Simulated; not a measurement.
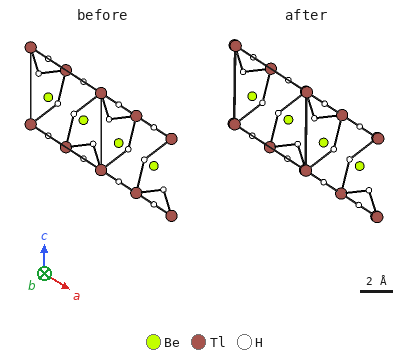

The structure of crystalline BeTlH3 (built on the SrTiO3-140 type type) before (left) and after (right) a relaxation, at one scale.

Style: ball-and-stick. Shown: the cell of the calculation, repeated 2 × 1 × 1 with one cell outlined, along the b axis.

Theory: DFT, r2SCAN+rVV10, plane waves, PAW. Set-up: plane-wave cutoff 500 eV; k-point mesh 6 × 6 × 6; occupations fermi dirac; smearing width 0.03 eV; no spin polarisation; cell and atoms relaxed; force threshold 0.01 eV/Å; at most 120 steps.

What changed between the two?

The largest moves relative to the cell, 0.018 Å, are those of H atoms. Be and Tl stay in place. Cell: a = b = c 5.472 → 5.555 Å (+1.5 %), α 115.0° → 114.1°, β 115.0° → 114.1°, γ 98.9° → 100.5°. Volume +5.4 %. Near-neighbour distances that change, for instance: H–Tl 2.368 → 2.424 Å. The space group stays I4/mcm (No. 140). The energy falls by 4.3 meV per atom in 4 accepted moves (5 points after the start). Largest force component: 0.048 eV/Å at the start, 0.00025 eV/Å at the end. The pressure goes from 1.30 to 0.01 GPa. At 1 point the geometry stayed and the basis and grid were re-selected for the new cell (energy shift of 0.1 meV per atom at most each time).

Run time: the r2SCAN+rVV10 relaxation behind this (10 atoms in its input) needed 21 s (wall time) on 4 threads of Intel Xeon 6975P-C (Granite Rapids), with a peak memory of 1.1 GiB. Command: `dft run input.yaml --threads 4 --pin off --max-ram 4608MiB --backend cpu --events-out ev --progress --plain --runs-dir out`. The host was shared, and the program was a development build.
